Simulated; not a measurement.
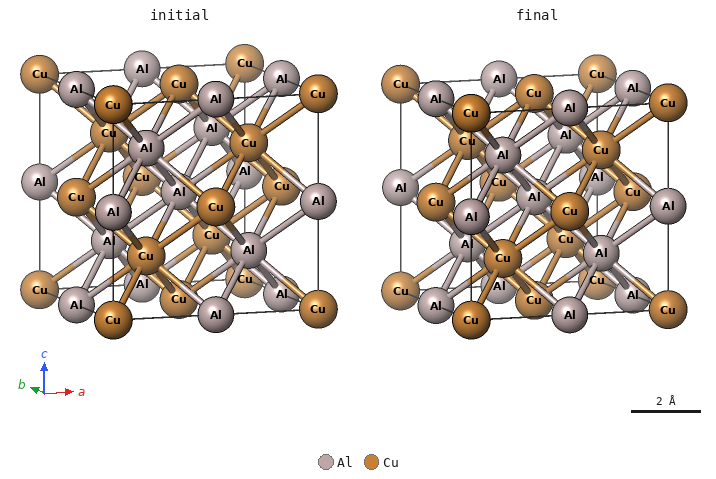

The structure of solid AlCu (a generated structure, set up in Fd-3m) (coarse preliminary run) before (left) and after (right) a relaxation, at one scale.

A ball-and-stick model of the conventional cell (4 times the calculation's cell), seen slightly off an axis. Lengths and directions refer to the drawn axes.

Computed with an electronic-structure code, DFT PBE, scalar-relativistic, plane waves, PAW.

The input:
```yaml
crystal:
  lattice:
    - [0.0, 3.15968089, 3.15968089]
    - [3.15968089, 0.0, 3.15968089]
    - [3.15968089, 3.15968089, 0.0]
  atoms:
    - { symbol: Al, position: [0.75, 0.75, 0.75] }
    - { symbol: Al, position: [0.5, 0.5, 0.5] }
    - { symbol: Cu, position: [0.0, 0.0, 0.0] }
    - { symbol: Cu, position: [0.25, 0.25, 0.25] }
basis:
  ecutwfc: 420
kpoints:
  mp_grid: { grid: [6, 6, 6] }
hamiltonian:
  xc: pbe
scf:
  occupations: { method: gaussian, width: 0.1 }
  lower_state_search: "off"
output:
  forces: true
  stress: true
  eigenvalues: true
relax:
  adjacent_minimum: "off"
  f_tol: 0.04
  max_steps: 70
  cell: { stress_tol: 0.4 }
```

Run as
```bash
dft run input.yaml --threads 1 --pin off --max-ram 2560MiB --backend cpu --events-out ev --progress --plain --runs-dir out
```

Describe what moved and what it gained.

Answer. Over 1 accepted move (2 points after the start) the energy falls by 59.1 meV per atom. All forces vanish by symmetry, so only the cell relaxes. The pressure goes from −9.47 to 0.29 GPa. At 1 point the geometry stayed and the basis and grid were re-selected for the new cell (energy shift of 0.8 meV per atom at most each time). No atom moves by more than 0.005 Å relative to the cell. The volume changes by −11.6 %, with a = b = c 6.319 → 6.066 Å (−4.0 %). Some distances before and after: Al1–Cu3 2.736 → 2.626 Å, Al1–Al2 2.736 → 2.626 Å, Cu3–Cu4 2.736 → 2.626 Å. The space group stays Fd-3m (No. 227). The run took 3.7 s on 1 thread of Intel(R) Xeon(R) Platinum 8488C (Sapphire Rapids), with other jobs on the host, peak memory 0.4 GiB.
